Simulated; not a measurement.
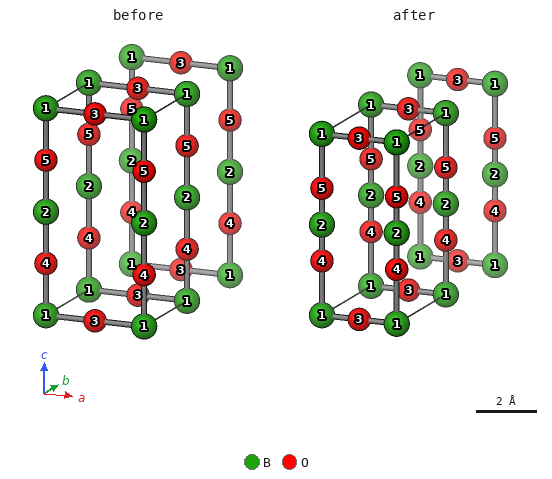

The structure of crystalline B$_{2}$O$_{3}$ (a generated structure, set up in Pmmm) (coarse preliminary run) before (left) and after (right) a relaxation, at one scale.

Style: ball-and-stick. Shown: the cell of the calculation, repeated 1 × 2 × 1 with one cell outlined, slightly off an axis.

Computed with DFT PBE, scalar-relativistic, plane waves, PAW.

Input
```yaml
crystal:
  lattice:
    - [3.57480088, 0.0, 0.0]
    - [0.0, 3.57480088, 0.0]
    - [0.0, 0.0, 7.14960176]
  atoms:
    - { symbol: B, position: [0.0, 0.0, 0.0] }
    - { symbol: B, position: [0.0, 0.0, 0.5] }
    - { symbol: O, position: [0.5, 0.0, 0.0], spin: 1.0 }
    - { symbol: O, position: [0.0, 0.0, 0.25], spin: 1.0 }
    - { symbol: O, position: [0.0, 0.0, 0.75], spin: 1.0 }
basis:
  ecutwfc: 420
kpoints:
  mp_grid: { grid: [6, 6, 4] }
hamiltonian:
  xc: pbe
scf:
  occupations: { method: gaussian, width: 0.1 }
  lower_state_search: "off"
output:
  forces: true
  stress: true
  eigenvalues: true
  populations: true
magnetization:
  spin_polarized: true
relax:
  adjacent_minimum: "off"
  f_tol: 0.04
  max_steps: 70
  cell: { stress_tol: 0.4 }
```

Launched with:
```bash
dft run input.yaml --threads 1 --pin off --max-ram 2560MiB --backend cpu --events-out ev --progress --plain --runs-dir out
```

> Summarise the run.

After 13 accepted moves (16 points after the start) the energy has fallen by 2119 meV per atom. Largest force component: 3.3 eV/Å at the start, 0.0068 eV/Å at the end. The pressure goes from −27.88 to 0.11 GPa. The SCF was repeated 3 times at an unchanged geometry on a basis and grid sized afresh for the cell, which shifted the energy by 2.4 meV per atom at most. The largest moves relative to the cell, 0.31 Å, are those of O4 and O5. O4 goes along +c. B stays in place. The volume changes by −23.6 %, with a 3.575 → 2.722 Å (−23.9 %), b 3.575 → 4.091 Å (+14.4 %), c 7.150 → 6.266 Å (−12.4 %). Some distances before and after: B2–O4 1.787 → 1.256 Å, B1–O3 1.787 → 1.361 Å, B1–O4 1.787 → 1.877 Å. The space group stays Pmmm (No. 47). The program noted that the starting moments weren't kept.

Limits of the set-up: layers or molecules are held without a dispersion correction, so their spacing is unreliable.

The PBE cell relaxation behind this (5 atoms in its input) took 4.2 min of wall time on one thread of Intel Xeon at 2.7 GHz, with a peak memory of 0.45 GiB. The host was shared, and the program was a development build.
